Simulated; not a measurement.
# Ionisation energy of four layers of honeycomb SiC

Four layers of honeycomb SiC between vacuum on both sides (PBE-D3(BJ), 18 × 18 k-points in the plane). The curve is the electrostatic potential energy of an electron, averaged over planes parallel to the surface; zero is the valence edge.

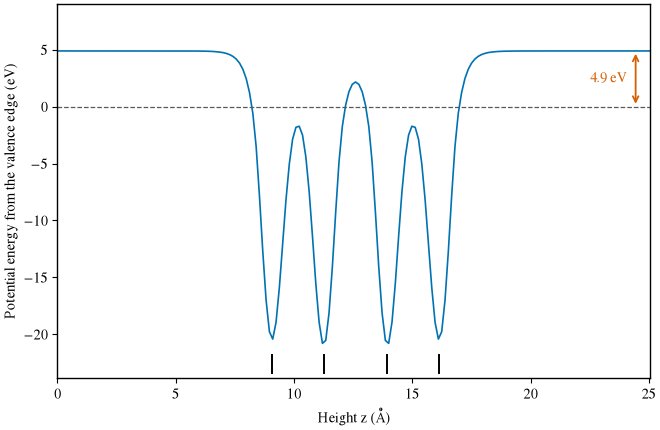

Away from the layers the potential is flat, and its height above the valence edge is the ionisation energy: 4.9 eV on both faces. The ticks at the foot mark the four atomic layers, 7.1 Å from the first to the last. Near the atoms the curve depends on how their cores are smoothed; only its flat parts count here. PBE puts the valence edge too high as a rule, so measured ionisation energies tend to be larger. The sheet is a model: the run doesn't tell whether it can be made.

Values given without a source come from calculations.

The run (SCF, bands and DOS, PBE-D3(BJ), SiC, 8 atoms, k-mesh 18×18×1, cutoff 420 eV) took 37 s on 2 threads of Arm Neoverse N1, shared host.
